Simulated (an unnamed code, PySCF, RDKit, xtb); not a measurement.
# CH12OSi4: ranking a sample of isomers, part 3 of 3

Which of a sample of isomers of CH12OSi4 is the most stable in the gas at 298.15 K, and what are its properties? The sample is small against all isomers, and the most stable one of this formula need not be in it.

xtb, the unnamed code and PySCF; isolated molecules. The steps go on from the part before.

### Step 12. Free energies and the winner

Energies in kcal/mol from c677c; G adds the thermal terms to the CCSD(T)/def2-SVP + MP2/def2-TZVPP - MP2/def2-SVP energy. The columns left of the relaxed level are at the tight-binding geometries.

| label | SMILES | spin | GFN2-xTB | HF/STO-3G | r2SCAN-D4/def2-SVP | r2SCAN-D4/def2-SVP, relaxed | HF/def2-SVP | MP2/def2-SVP | CCSD(T)/def2-SVP + MP2/def2-TZVPP - MP2/def2-SVP | G | share at equilibrium | T1 |
| --- | --- | --- | --- | --- | --- | --- | --- | --- | --- | --- | --- | --- |
| c677c | [SiH3]O[SiH2]C([SiH3])[SiH3] | singlet | 0.0 | 0.0 | 0.0 | 0.0 | 0.0 | 0.0 | 0.0 | 0.0 | 100.0 % | 0.011 |
| c998c | [SiH3]C[SiH2]O[SiH2][SiH3] | singlet | 6.0 | -4.8 | 3.7 | 2.2 | 4.6 | 6.2 | 4.8 | 5.3 | < 0.1 % | 0.012 |
| c798d | [SiH3]C[Si@@H]([SiH3])O[SiH3] | singlet | 6.7 | -5.1 | 3.7 | 2.6 | 4.7 | 6.0 | 5.1 | 5.3 | < 0.1 % | 0.012 |
| c871a | C[Si]([SiH3])([SiH3])O[SiH3] | singlet | 13.5 | -5.7 | 4.5 | 2.1 | 7.9 | 8.3 | 6.7 | 7.6 | < 0.1 % | 0.012 |

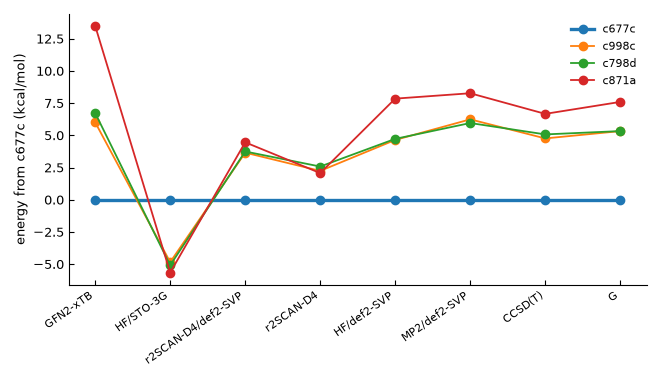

The finalists at each level, measured from c677c.

Lowest found: c677c, `[SiH3]O[SiH2]C([SiH3])[SiH3]`, a singlet. Some bond lengths: O2–Si3 1.661 Å, C1–Si4 1.876 Å, O2–Si4 1.661 Å, C1–Si5 1.893 Å, C1–Si6 1.888 Å, Si3–H7 1.491 Å, Si3–H8 1.490 Å, Si3–H9 1.495 Å, Si4–H10 1.497 Å, Si4–H11 1.491 Å, C1–H12 1.108 Å, Si5–H13 1.493 Å, Si5–H14 1.495 Å, Si5–H15 1.495 Å, Si6–H16 1.497 Å, Si6–H17 1.494 Å. Some angles: Si3–O2–Si4 146.6°, C1–Si4–O2 108.2°, Si4–C1–Si5 110.6°, Si4–C1–Si6 111.5°, Si5–C1–Si6 111.5°, O2–Si3–H7 109.9°, O2–Si3–H8 108.9°, O2–Si3–H9 110.1°, C1–Si4–H10 111.1°, C1–Si4–H11 110.3°.

```xyz
18

C     1.8770   -0.4318    1.5162
O    -0.5994    0.9782    1.1909
Si   -2.1627    0.4543    0.9917
Si    0.9599    0.9373    0.6189
Si    1.4601   -0.4120    3.3624
Si    1.5296   -2.1197    0.7455
H    -2.4373   -0.6835    1.9161
H    -3.0904    1.5776    1.3033
H    -2.3795    0.0061   -0.4176
H     0.9405    0.6946   -0.8587
H     1.5966    2.2561    0.8967
H     2.9624   -0.2300    1.4215
H     0.1266   -1.0426    3.5951
H     1.4322    0.9860    3.8914
H     2.4881   -1.1893    4.1191
H     0.0536   -2.2749    0.5528
H     2.1960   -2.2397   -0.5864
H     2.0059   -3.2322    1.6241
```

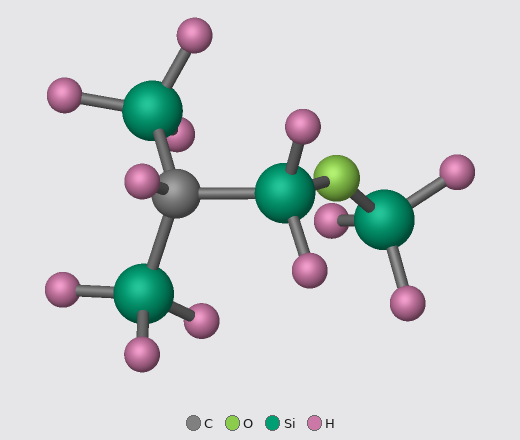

The lowest structure found, seen from a chosen angle (carbon grey, oxygen green, silicon teal, hydrogen pink).

### Step 13. Density, orbitals and dipole (PBE0/def2-SVPD)

input.yaml reads:

```yaml
basis:
  gaussian:
    orbitals: def2-SVPD
crystal:
  periodic: [false, false, false]
  atoms:
    - {symbol: C, position_ang: [1.877018, -0.431840, 1.516231]}
    - {symbol: O, position_ang: [-0.599396, 0.978219, 1.190869]}
    - {symbol: Si, position_ang: [-2.162655, 0.454287, 0.991737]}
    - {symbol: Si, position_ang: [0.959853, 0.937260, 0.618858]}
    - {symbol: Si, position_ang: [1.460144, -0.411951, 3.362418]}
    - {symbol: Si, position_ang: [1.529598, -2.119724, 0.745509]}
    - {symbol: H, position_ang: [-2.437345, -0.683494, 1.916125]}
    - {symbol: H, position_ang: [-3.090402, 1.577581, 1.303291]}
    - {symbol: H, position_ang: [-2.379452, 0.006079, -0.417618]}
    - {symbol: H, position_ang: [0.940497, 0.694647, -0.858669]}
    - {symbol: H, position_ang: [1.596640, 2.256107, 0.896706]}
    - {symbol: H, position_ang: [2.962366, -0.229982, 1.421536]}
    - {symbol: H, position_ang: [0.126601, -1.042603, 3.595103]}
    - {symbol: H, position_ang: [1.432215, 0.986019, 3.891364]}
    - {symbol: H, position_ang: [2.488071, -1.189319, 4.119143]}
    - {symbol: H, position_ang: [0.053575, -2.274896, 0.552850]}
    - {symbol: H, position_ang: [2.196028, -2.239653, -0.586376]}
    - {symbol: H, position_ang: [2.005876, -3.232216, 1.624146]}
hamiltonian:
  xc: pbe0
output:
  forces: true
  orbitals: {seedname: orbitals}
```

Launch:

```console
$ dft run input.yaml --threads 4 --pin off --max-ram 7830MiB --events-out events.jsonl --progress --plain --runs-dir runs
```

The program printed, cut to the lines that bear on the results:

```text
Warning: RAYON_NUM_THREADS=4 ignored (pool sized by the plan → 4); use --threads N
Functional definition: PBE0
  name "PBE0"
[...]
2102 factors; their error is unknown
[...]
mean field -34763.15234020 eV, -1277.5222851915 hartree, gradient 1.4e-5 eV, S^2 0.000000; 0 other end points of the search recorded, 0 dependent functions left out
[...]
reference -34763.15239048 eV, -1277.5222870393 hartree; 41, 41 occupied and 194, 194 virtual orbitals, 2102 factors
[...]
Atom 13 at     1.432215     0.986019     3.891364 Å, force    -0.000467    -0.000382     0.004026 eV/Å
Atom 14 at     2.488071    -1.189319     4.119143 Å, force     0.001209     0.003994    -0.001318 eV/Å
Atom 15 at     0.053575    -2.274896     0.552850 Å, force     0.015681    -0.005509    -0.001705 eV/Å
Atom 16 at     2.196028    -2.239653    -0.586376 Å, force     0.005701     0.000942     0.004287 eV/Å
Atom 17 at     2.005876    -3.232216     1.624146 Å, force     0.002549     0.005610     0.001546 eV/Å
Dipole moment:     0.131295    -0.008169    -0.072870 e Å
```

It took 9.6 s on 4 threads of Arm Neoverse V2, shared host; peak memory 0.98 GiB.

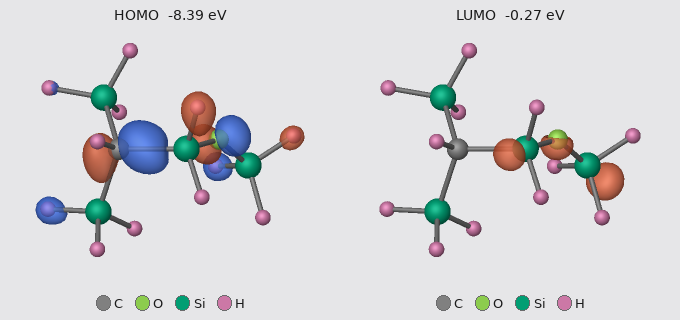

Frontier orbitals of this run, surfaces at ±0.2 Å^-3/2.

### Step 14. Electronic excitations (TD-PBE0/def2-SVPD)

An in-house driver calls PySCF's response routines at TD-PBE0/def2-SVPD; it has no typed input.

The program printed:

```text
coarse grid: 16112 points
cycle   1  E = -1277.2491045128  dE =  2.466e-02  |g| = 7.409e-01  |ddm| = 4.990e+00
cycle   2  E = -1277.0274628949  dE =  2.216e-01  |g| = 1.270e+00  |ddm| = 2.242e+00
cycle   3  E = -1277.3554012988  dE = -3.279e-01  |g| = 1.054e-01  |ddm| = 1.457e+00
cycle   4  E = -1277.3572683532  dE = -1.867e-03  |g| = 5.616e-02  |ddm| = 2.260e-01
cycle   5  E = -1277.3580669561  dE = -7.986e-04  |g| = 1.115e-02  |ddm| = 9.029e-02
cycle   6  E = -1277.3581089302  dE = -4.197e-05  |g| = 1.450e-03  |ddm| = 2.723e-02
cycle   7  E = -1277.3581095982  dE = -6.680e-07  |g| = 3.966e-04  |ddm| = 4.060e-03
final grid: 134584 points
cycle   8  E = -1277.5224539382  dE = -1.428e-05  |g| = 6.793e-03  |ddm| = 9.236e-02
cycle   9  E = -1277.5224373679  dE =  1.657e-05  |g| = 1.119e-02  |ddm| = 2.044e-02
cycle  10  E = -1277.5224637384  dE = -2.637e-05  |g| = 4.912e-04  |ddm| = 1.230e-02
cycle  11  E = -1277.5224637891  dE = -5.077e-08  |g| = 1.740e-04  |ddm| = 8.744e-04
cycle  12  E = -1277.5224637971  dE = -7.941e-09  |g| = 3.890e-05  |ddm| = 3.836e-04
cycle  13  E = -1277.5224637976  dE = -5.080e-10  |g| = 8.225e-06  |ddm| = 9.973e-05
converged SCF energy = -1277.5224637976

Static polarisability (au): isotropic 122.303, principal 114.265 123.869 128.776

Singlet excitations
state   eV       nm        f      main configurations
  1   6.8737    180.4   0.00646   H->L 0.94
  2   7.1021    174.6   0.00138   H-1->L 0.87, H-2->L 0.09
  3   7.3809    168.0   0.01478   H->L+1 0.95
  4   7.5166    164.9   0.01158   H-2->L 0.79, H-1->L 0.08
  5   7.5945    163.3   0.01335   H-1->L+1 0.89
  6   7.6432    162.2   0.00656   H-3->L 0.78
  7   7.9360    156.2   0.07824   H->L+2 0.69, H->L+3 0.20
  8   7.9767    155.4   0.00809   H-2->L+1 0.69

Triplet excitations (Tamm-Dancoff, eV): 6.5998 6.7773 7.0657
```

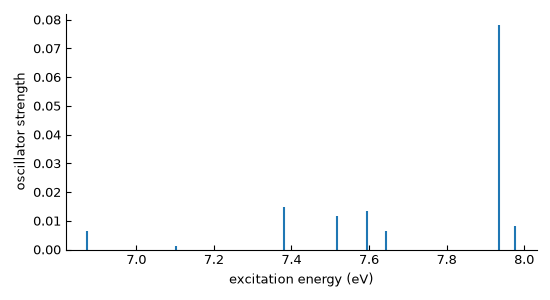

Vertical excitations as sticks.

The roots found:

| excited state | energy (eV) | strength |
| --- | --- | --- |
| 1 | 6.874 | 0.0065 |
| 2 | 7.102 | 0.0014 |
| 3 | 7.381 | 0.0148 |
| 4 | 7.517 | 0.0116 |
| 5 | 7.595 | 0.0134 |
| 6 | 7.643 | 0.0066 |
| 7 | 7.936 | 0.0782 |
| 8 | 7.977 | 0.0081 |

### Step 15. NMR shieldings (GIAO PBE0/pcSseg-1)

An in-house driver calls PySCF's response routines at GIAO PBE0/pcSseg-1; it has no typed input.

The program printed:

```text
coarse grid: 16112 points
cycle   1  E = -1277.7514416754  dE =  4.963e-02  |g| = 7.866e-01  |ddm| = 3.748e+00
cycle   2  E = -1277.5316434445  dE =  2.198e-01  |g| = 1.309e+00  |ddm| = 1.701e+00
cycle   3  E = -1277.8626672880  dE = -3.310e-01  |g| = 1.155e-01  |ddm| = 1.270e+00
cycle   4  E = -1277.8647840301  dE = -2.117e-03  |g| = 5.382e-02  |ddm| = 1.349e-01
cycle   5  E = -1277.8654665635  dE = -6.825e-04  |g| = 1.326e-02  |ddm| = 5.851e-02
cycle   6  E = -1277.8655148810  dE = -4.832e-05  |g| = 1.346e-03  |ddm| = 1.773e-02
cycle   7  E = -1277.8655153581  dE = -4.771e-07  |g| = 3.867e-04  |ddm| = 2.214e-03
final grid: 134584 points
cycle   8  E = -1277.9088164513  dE = -1.071e-05  |g| = 7.424e-03  |ddm| = 1.741e-02
cycle   9  E = -1277.9087995087  dE =  1.694e-05  |g| = 1.188e-02  |ddm| = 1.416e-02
cycle  10  E = -1277.9088267065  dE = -2.720e-05  |g| = 5.736e-04  |ddm| = 8.976e-03
cycle  11  E = -1277.9088267520  dE = -4.557e-08  |g| = 2.551e-04  |ddm| = 6.599e-04
cycle  12  E = -1277.9088267686  dE = -1.653e-08  |g| = 3.396e-05  |ddm| = 2.707e-04
cycle  13  E = -1277.9088267688  dE = -2.642e-10  |g| = 9.433e-06  |ddm| = 4.574e-05
converged SCF energy = -1277.9088267688

GIAO shielding tensors (ppm)
atom      isotropic    diamagn.    paramagn.     s11        s22        s33       span
  0 C      200.935     264.797     -63.863    178.668    199.851    224.285     45.618
  1 O      321.671     402.257     -80.587    254.195    344.532    366.284    112.089
  2 Si     386.256     879.199    -492.943    341.088    350.022    467.658    126.570
  3 Si     365.097     881.668    -516.571    324.981    359.391    410.919     85.938
  4 Si     418.163     878.238    -460.075    388.625    402.595    463.271     74.646
  5 Si     417.121     881.348    -464.227    380.777    405.893    464.691     83.914
  6 H       26.155      29.636      -3.481     22.500     25.525     30.439      7.939
  7 H       26.284      28.241      -1.957     22.814     24.268     31.770      8.956
  8 H       26.225      30.501      -4.277     23.225     24.564     30.885      7.660
  9 H       26.162      32.244      -6.082     22.761     24.890     30.836      8.075
 10 H       26.130      30.356      -4.226     22.407     24.411     31.571      9.164
 11 H       32.220      31.315       0.906     26.812     28.209     41.640     14.828
 12 H       27.280      28.323      -1.043     24.019     26.254     31.567      7.548
 13 H       27.032      27.092      -0.060     23.513     25.259     32.325      8.812
 14 H       27.201      27.310      -0.109     23.591     24.986     33.027      9.437
 15 H       27.249      31.473      -4.224     23.490     26.853     31.405      7.915
 16 H       27.100      29.951      -2.851     23.613     24.708     32.978      9.364
 17 H       27.190      29.449      -2.260     23.394     25.471     32.704      9.310
```

Isotropic shieldings, averaged over atoms that the bond graph makes equivalent (absolute, not shifts):

| atoms | shielding (ppm) |
| --- | --- |
| C1 | 200.9 |
| O2 | 321.7 |
| Si3 | 386.3 |
| Si4 | 365.1 |
| Si5, Si6 | 417.6 |
| H7, H8, H9 | 26.22 |
| H10, H11 | 26.15 |
| H12 | 32.22 |
| H13, H14, H15, H16, H17, H18 | 27.18 |

### Step 16. The cation at the same geometry (PBE0/def2-SVPD)

input.yaml, as its differences from that of step 13:

```diff
@@ -1,4 +1 @@
-basis:
-  gaussian:
-    orbitals: def2-SVPD
 crystal:
@@ -24,6 +21,10 @@
     - {symbol: H, position_ang: [2.005876, -3.232216, 1.624146]}
+basis:
+  gaussian:
+    orbitals: def2-SVPD
+total_charge: 1
+magnetization:
+  spin_polarized: true
+  initial_magnetization: 1
 hamiltonian:
-  xc: pbe0
-output:
-  forces: true
-  orbitals: {seedname: orbitals}
+  xc: {name: PBE0}
```

Launch:

```console
$ dft run input.yaml --threads 4 --pin off --max-ram 7830MiB --events-out events.jsonl --progress --plain --runs-dir runs
```

The program printed, cut to the lines that bear on the results:

```text
Warning: RAYON_NUM_THREADS=4 ignored (pool sized by the plan → 4); use --threads N
[... 2 set-up lines as earlier in the session ...]
[...]
2102 factors; their error is unknown
[...]
mean field -34753.17287888 eV, -1277.1555467523 hartree, gradient 3.1e-6 eV, S^2 0.756499; 9 other end points of the search recorded, 0 dependent functions left out
reference -34753.17292936 eV, -1277.1555486072 hartree; 41, 40 occupied and 194, 195 virtual orbitals, 2102 factors
Total energy: -34753.17292936 eV, -1277.1555486072 hartree
```

It took 44 s on 4 threads of Arm Neoverse V2, shared host; peak memory 1.4 GiB.

Difference from the parent: 9.98 eV.

### Step 17. The anion at the same geometry (PBE0/def2-SVPD)

input.yaml reads:

```yaml
crystal:
  periodic: [false, false, false]
  atoms:
    - symbol: C
      position_ang: [1.877018, -0.431840, 1.516231]
    - symbol: O
      position_ang: [-0.599396, 0.978219, 1.190869]
    - symbol: Si
      position_ang: [-2.162655, 0.454287, 0.991737]
    - symbol: Si
      position_ang: [0.959853, 0.937260, 0.618858]
    - symbol: Si
      position_ang: [1.460144, -0.411951, 3.362418]
    - symbol: Si
      position_ang: [1.529598, -2.119724, 0.745509]
    - symbol: H
      position_ang: [-2.437345, -0.683494, 1.916125]
    - symbol: H
      position_ang: [-3.090402, 1.577581, 1.303291]
    - symbol: H
      position_ang: [-2.379452, 0.006079, -0.417618]
    - symbol: H
      position_ang: [0.940497, 0.694647, -0.858669]
    - symbol: H
      position_ang: [1.596640, 2.256107, 0.896706]
    - symbol: H
      position_ang: [2.962366, -0.229982, 1.421536]
    - symbol: H
      position_ang: [0.126601, -1.042603, 3.595103]
    - symbol: H
      position_ang: [1.432215, 0.986019, 3.891364]
    - symbol: H
      position_ang: [2.488071, -1.189319, 4.119143]
    - symbol: H
      position_ang: [0.053575, -2.274896, 0.552850]
    - symbol: H
      position_ang: [2.196028, -2.239653, -0.586376]
    - symbol: H
      position_ang: [2.005876, -3.232216, 1.624146]
basis:
  gaussian:
    orbitals: def2-SVPD
total_charge: -1
magnetization:
  spin_polarized: true
  initial_magnetization: 1
hamiltonian:
  xc: pbe0
scf:
  lower_state_search: "off"
```

Launch:

```console
$ dft run input.yaml --threads 4 --pin off --max-ram 7830MiB --events-out events.jsonl --progress --plain --runs-dir runs
```

The program printed, cut to the lines that bear on the results:

```text
Warning: RAYON_NUM_THREADS=4 ignored (pool sized by the plan → 4); use --threads N
[... 2 set-up lines as earlier in the session ...]
[...]
2102 factors; their error is unknown
[...]
mean field -34762.13271115 eV, -1277.4848145149 hartree, gradient 5.7e-6 eV, S^2 0.751713; 0 other end points of the search recorded, 0 dependent functions left out
reference -34762.13277637 eV, -1277.4848169117 hartree; 42, 41 occupied and 193, 194 virtual orbitals, 2102 factors
Total energy: -34762.13277637 eV, -1277.4848169117 hartree
Checks for a lower state left out: stability, starts, cluster_reference, orbital_swaps, neighbouring_geometries, increment
```

Run time: 11 s. Hardware: 4 threads of Arm Neoverse V2, shared host; peak memory 1.1 GiB.

Parent less the species with the added electron: -1.02 eV. The extra electron isn't bound at this geometry, so the number measures the basis, not the molecule.

### Step 18. The triplet at the same geometry (PBE0/def2-SVPD)

input.yaml reads:

```yaml
crystal:
  periodic: [false, false, false]
  atoms:
    - {symbol: C, position_ang: [1.877018, -0.431840, 1.516231]}
    - {symbol: O, position_ang: [-0.599396, 0.978219, 1.190869]}
    - {symbol: Si, position_ang: [-2.162655, 0.454287, 0.991737]}
    - {symbol: Si, position_ang: [0.959853, 0.937260, 0.618858]}
    - {symbol: Si, position_ang: [1.460144, -0.411951, 3.362418]}
    - {symbol: Si, position_ang: [1.529598, -2.119724, 0.745509]}
    - {symbol: H, position_ang: [-2.437345, -0.683494, 1.916125]}
    - {symbol: H, position_ang: [-3.090402, 1.577581, 1.303291]}
    - {symbol: H, position_ang: [-2.379452, 0.006079, -0.417618]}
    - {symbol: H, position_ang: [0.940497, 0.694647, -0.858669]}
    - {symbol: H, position_ang: [1.596640, 2.256107, 0.896706]}
    - {symbol: H, position_ang: [2.962366, -0.229982, 1.421536]}
    - {symbol: H, position_ang: [0.126601, -1.042603, 3.595103]}
    - {symbol: H, position_ang: [1.432215, 0.986019, 3.891364]}
    - {symbol: H, position_ang: [2.488071, -1.189319, 4.119143]}
    - {symbol: H, position_ang: [0.053575, -2.274896, 0.552850]}
    - {symbol: H, position_ang: [2.196028, -2.239653, -0.586376]}
    - {symbol: H, position_ang: [2.005876, -3.232216, 1.624146]}
basis:
  gaussian:
    orbitals: def2-SVPD
magnetization:
  spin_polarized: true
  initial_magnetization: 2
hamiltonian:
  xc: {name: PBE0}
```

Launch:

```console
$ dft run input.yaml --threads 4 --pin off --max-ram 7830MiB --events-out events.jsonl --progress --plain --runs-dir runs
```

The program printed, cut to the lines that bear on the results:

```text
Warning: RAYON_NUM_THREADS=4 ignored (pool sized by the plan → 4); use --threads N
[... 2 set-up lines as earlier in the session ...]
[...]
2102 factors; their error is unknown
[...]
mean field -34756.48836404 eV, -1277.2773885844 hartree, gradient 5.4e-6 eV, S^2 2.007053; 8 other end points of the search recorded, 0 dependent functions left out
reference -34756.48842399 eV, -1277.2773907877 hartree; 42, 40 occupied and 193, 195 virtual orbitals, 2102 factors
Total energy: -34756.48842399 eV, -1277.2773907877 hartree
```

Run time: 55 s. Hardware: 4 threads of Arm Neoverse V2, shared host; peak memory 1.8 GiB.

It lies 6.66 eV above the singlet.

### Step 19. Summary of results

This closing draws on all 3 parts.

| quantity | value |
| --- | --- |
| lowest structure found | [SiH3]O[SiH2]C([SiH3])[SiH3], singlet |
| next finalist | [SiH3]C[SiH2]O[SiH2][SiH3], singlet, 5.3 kcal/mol higher in G |
| share at equilibrium, among the finalists | 100.0 % |
| funnel | 44 starts, 40 minima at GFN2-xTB, 10 screening runs, 4 relaxed, 4 ranked |
| dipole moment (PBE0/def2-SVPD) | 0.72 D |
| HOMO energy (PBE0/def2-SVPD) | -8.39 eV |
| LUMO energy (PBE0/def2-SVPD) | -0.27 eV |
| HOMO–LUMO gap (PBE0/def2-SVPD) | 8.13 eV |
| lowest excitation (TD-PBE0/def2-SVPD) | 6.87 eV (f = 0.006) |
| strongest of the states computed, same level | 7.94 eV (f = 0.078) |
| lowest triplet excitation, same level, Tamm-Dancoff | 6.60 eV |
| vertical ionisation energy | 9.98 eV |
| vertical electron affinity | -1.02 eV (unbound: the value depends on the basis) |
| vertical triplet less singlet | +6.66 eV |

In words: The lowest structure found is `[SiH3]O[SiH2]C([SiH3])[SiH3]`. Among the finalists first place is clear (5.3 kcal/mol); structures outside the list aren't covered. GFN2-xTB, r2SCAN-D4/def2-SVP, r2SCAN-D4/def2-SVP, relaxed, HF/def2-SVP and MP2/def2-SVP already put its bonding pattern lowest among the structures in one piece; HF/STO-3G favours the singlet C[Si]([SiH3])([SiH3])O[SiH3] (c871b, not a finalist). 4 minima inside the window were never screened. Lowest found is not proven lowest: the search is finite, and each finalist counts with one conformer. Only 14 drawn patterns were tried, so whole families of isomers are missing, and the result ranks this sample alone.
